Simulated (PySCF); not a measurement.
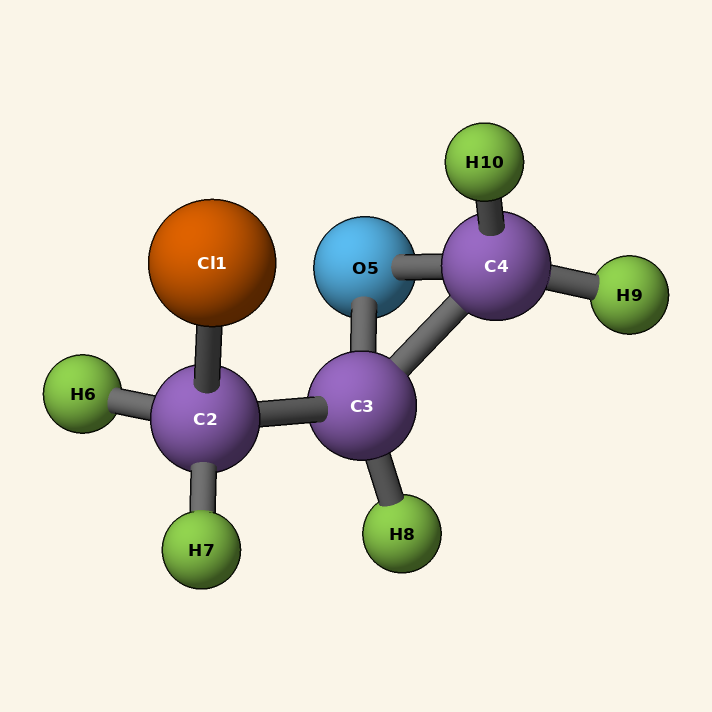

The questions are on isotropic NMR shieldings of the H atoms. Geometry: an image of a reaction path computed with GFN2-xTB, not a minimum. Properties computed with GIAO PBE0/pcSseg-1 NMR shielding, non-relativistic, gas phase (PySCF 2.14.0).

Give the isotropic NMR shieldings of the H atoms atom by atom.

| atom | σ (ppm) |
| --- | --- |
| H6 | 27.66 |
| H7 | 27.91 |
| H8 | 28.81 |
| H9 | 29.11 |
| H10 | 28.51 |

Time and hardware: the PBE0/pcSseg-1 NMR shielding run behind this took 8.3 s (wall time) on one thread of Intel Xeon Platinum 8259CL. Shared host.
